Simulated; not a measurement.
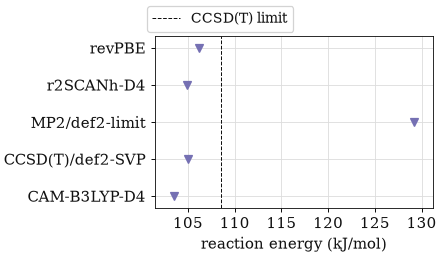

Electronic reaction energy of SiNH₃F₂ (N[SiH](F)F) + SiH₃ ([SiH3]) [doublet] → SiNH₂F₂ ([NH][SiH](F)F) [doublet] + SiH₄ ([SiH4]) (SMILES in brackets) at several levels (functionals in def2-TZVPP unless a basis is named), isolated molecules at PBE0-D4 triple-zeta geometries, minima by their frequencies, no zero-point or thermal terms. The line is frozen-core CCSD(T) at the basis limit (MP2 extrapolated from triple and quadruple zeta, plus CCSD(T) less MP2 in a smaller set). No dispersion term is added to revPBE. The distance of CCSD(T)/def2-SVP to the limit includes basis error. The limit lies 4.0 kJ/mol from CCSD(T)/def2-TZVPP, so the line itself is uncertain by a part of that.

> What do zero-point energy and temperature add?

Zero-point change −9.7 kJ/mol; at 298.15 K and 1 bar the CCSD(T) limit plus thermal terms gives an enthalpy of reaction of 98.2 and a free energy of 101.7 kJ/mol (harmonic PBE0-D4 modes, ideal gas).

> Which level comes closest to the line (CCSD(T) limit), and which misses most?

Closest revPBE (106.2 kJ/mol), against 108.6 kJ/mol; farthest MP2/def2-limit (129.2 kJ/mol).
